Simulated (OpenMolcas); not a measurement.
# MP2/ANO-XS-VDZ (DKH2) run of C3H6Cl2 (2,2-dichloropropane)

Aim: the energy change on altering one bond length of C3H6Cl2 (2,2-dichloropropane) at MP2/ANO-XS-VDZ (DKH2), from 2 runs. 

The results are computed with OpenMolcas 26.06.

### Step 1. Starting point

C3H6Cl2 has 11 atoms, charge 0, and is taken as a singlet. SMILES: `CC(C)(Cl)Cl`. Geometry: relaxed at GFN2-xTB.

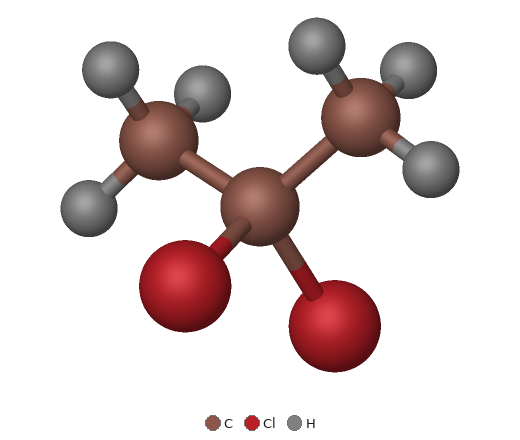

The structure, seen from a chosen angle (carbon brown, chlorine red, hydrogen grey).

### Step 2. A single-point energy at MP2/ANO-XS-VDZ (DKH2)

Input file input.xyz:

```xyz
11

C     -1.209060    -0.037550     0.488710
C     -0.059930     0.245020    -0.457550
C      1.279140    -0.251690     0.048930
Cl    -0.406500    -0.522510    -2.040740
Cl     0.043240     2.015610    -0.735870
H     -1.024600     0.448260     1.444240
H     -1.298660    -1.110440     0.644770
H     -2.144090     0.336880     0.079060
H      1.514980     0.230930     0.995280
H      2.067070    -0.026150    -0.665360
H      1.238410    -1.328380     0.198530
```

Input file job.input:

```
&gateway
  coord=input.xyz
  basis=ANO-XS-VDZ
  group=NoSym

&seward
  relativistic=R02E00

&scf
  prorbitals=0

&mbpt2
  frozen=13
```

Started as:

```bash
$ export MOLCAS_MEM=1860
$ pymolcas job.input > job.log
```

Log:

```text
--- Start Module: gateway ---
[...]
--- Stop Module: gateway /rc=_RC_ALL_IS_WELL_ ---
[...]
      Basis functions           65
[...]
--- Start Module: scf ---
[...]
       Convergence after  11 Iterations
[...]
::    Total SCF energy                              -1038.8151319727
[...]
      Total spin, S                                     0.0000000000
[...]
      Total electronic charge=   58.000000
      Total            charge=   -0.000000
[...]
      Dipole Moment (debye):
      Origin of the operator (angstrom)=   -0.1092    0.4485   -0.8342
                   X=  3.3518E-01               Y= -1.3853E+00               Z=  2.5630E+00           Total=  2.9327E+00
      Quadrupole Moment (debye*angstrom):
[...]
--- Stop Module: scf /rc=_RC_ALL_IS_WELL_ ---
[...]
--- Start Module: mbpt2 ---
[...]
WARNING!
Default frozen orbitals as non valence orbitals is overwritten by user input.
Default values:  13
[...]
       Reference weight ( Cref**2 )         =        0.87181
::    Total MBPT2 energy                            -1039.1840516919
[...]
      Total MBPT2 calculations                           0.11      0.12
--- Stop Module: mbpt2 /rc=_RC_ALL_IS_WELL_ ---
[...]
```

Run time: 2.9 s. Hardware: 1 thread of Arm Neoverse V2, shared host; peak memory 0.41 GiB.

### Step 3. The distorted shape, same level

Input file input.xyz:

```xyz
11

C     -0.274000    -0.411992     0.898373
C      0.875130    -0.129422    -0.047887
C      2.214200    -0.626132     0.458593
Cl     0.528560    -0.896952    -1.631077
Cl     0.978300     1.641168    -0.326207
H     -0.089540     0.073818     1.853903
H     -0.363600    -1.484882     1.054433
H     -2.144090     0.336880     0.079060
H      2.450040    -0.143512     1.404943
H      3.002130    -0.400592    -0.255697
H      2.173470    -1.702822     0.608193
```

Input file job.inp:

```
* C3H6Cl2 MP2

&gateway
  coord = input.xyz
  basis = ANO-XS-VDZ
  group = NoSym

&seward
  relativistic = R02E00

&scf
  prorbitals = 0

&mbpt2
  frozen = 13
```

Started as:

```bash
$ export MOLCAS_MEM=1860
$ pymolcas job.inp > job.log
```

Log:

```text
--- Start Module: gateway ---
[...]
--- Stop Module: gateway /rc=_RC_ALL_IS_WELL_ ---
[...]
      Basis functions           65
[...]
--- Start Module: scf ---
[...]
       Convergence after  13 Iterations
[...]
::    Total SCF energy                              -1038.6320969079
[...]
      Total spin, S                                     0.0000000000
[...]
      Total electronic charge=   58.000000
      Total            charge=   -0.000000
[...]
      Dipole Moment (debye):
      Origin of the operator (angstrom)=    0.8175    0.0774   -0.4282
                   X=  1.5389E+00               Y= -1.6738E+00               Z=  2.7128E+00           Total=  3.5396E+00
      Quadrupole Moment (debye*angstrom):
[...]
--- Stop Module: scf /rc=_RC_ALL_IS_WELL_ ---
[...]
--- Start Module: mbpt2 ---
[...]
WARNING!
Default frozen orbitals as non valence orbitals is overwritten by user input.
Default values:  13
[...]
       Reference weight ( Cref**2 )         =        0.84368
::    Total MBPT2 energy                            -1039.0294725211
[...]
      Total MBPT2 calculations                           0.11      0.15
--- Stop Module: mbpt2 /rc=_RC_ALL_IS_WELL_ ---
[...]
```

Wall time 3.3 s (1 thread of Arm Neoverse V2, shared host); peak memory 0.41 GiB.

### Step 4. Results

Level: MP2/ANO-XS-VDZ (DKH2), 13 core orbitals frozen.

| quantity | value |
| --- | --- |
| first shape: total energy | -1039.18405 Eh |
| first shape: dipole moment (mean-field density) | 2.93 D |
| first shape: HOMO energy (Hartree–Fock orbitals) | -11.71 eV |
| first shape: LUMO energy (Hartree–Fock orbitals) | 4.76 eV |
| first shape: HOMO–LUMO gap (Hartree–Fock orbitals) | 16.47 eV |
| first shape: correlation energy (13 core orbitals frozen) | -368.9 mEh |
| distorted shape: total energy | -1039.02947 Eh |
| distorted shape: dipole moment (mean-field density) | 3.54 D |
| distorted shape: HOMO energy (Hartree–Fock orbitals) | -10.05 eV |
| distorted shape: LUMO energy (Hartree–Fock orbitals) | 0.76 eV |
| distorted shape: HOMO–LUMO gap (Hartree–Fock orbitals) | 10.81 eV |
| distorted shape: correlation energy (13 core orbitals frozen) | -397.4 mEh |
| energy change with the C1–H8 bond stretched from 1.087 to 2.175 Å | 4.206 eV |

In words: With the C1–H8 bond stretched from 1.087 to 2.175 Å the energy rises by 4.21 eV (97 kcal/mol). The first shape isn't relaxed at this level, so the change isn't measured from a minimum. A restricted reference can't describe the breaking bond well at this length. Mulliken charges (distorted shape) of the mean-field density run from -0.48 on C2 to +0.22 on H10.
